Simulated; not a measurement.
Consider MgSn$_{2}$Se$_{3}$.

```
CELL_PARAMETERS angstrom
4.10149 0.00000 0.00000
-2.05074 3.55199 0.00000
0.00000 0.00000 10.11232
ATOMIC_POSITIONS crystal
Mg 0.00000 0.00000 0.00000
Sn 0.33333 0.66667 0.67432
Sn 0.66667 0.33333 0.32568
Se 0.33333 0.66667 0.14464
Se 0.66667 0.33333 0.85536
Se 0.00000 0.00000 0.50000
```

Space group P-3m1; a cell that goes back to a database of computed crystals (as listed there, or changed since), not necessarily the ambient phase; started from the CaSm2S3-164 prototype, which need not be the ambient phase.

Method: DFT, PBEsol, plane waves, PAW.

Q: What will maps of the valence pseudo-density and electron localisation function show?

A: Mg–Se (2.78 Å): the density is about 0.24 e/Å³ at the midpoint; the ELF is about 0.75 at the midpoint (a closed-shell, largely ionic contact).
Sn–Se (2.95 Å): ρ at the midpoint is about 0.25 e/Å³; the ELF is about 0.40 at the midpoint.

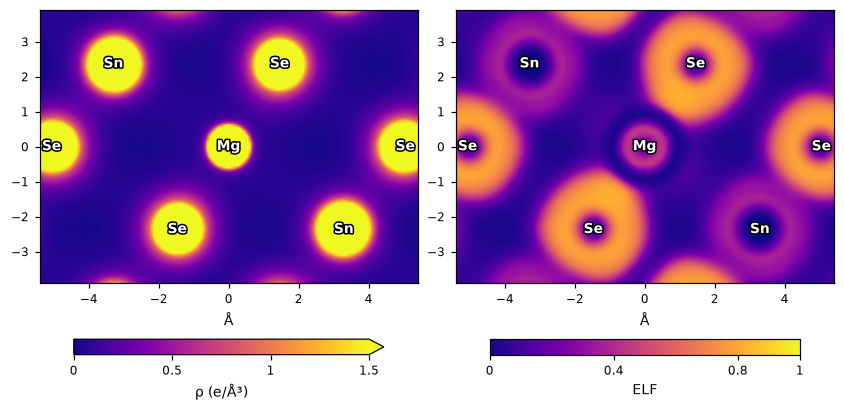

Computed valence pseudo-density and electron localisation function on the (110) plane of the conventional cell, in this order. 

Timing: the PBEsol relaxation behind this (6 atoms in its input) needed 19 s of wall time on 2 threads of Arm Neoverse V2, with a peak memory of 0.51 GiB. Launch command: `dft run input.yaml --threads 2 --pin off --max-ram 2211MiB --backend cpu --events-out ev --progress --plain --runs-dir out`. The host was shared, so the time is rough. The program was a development build.
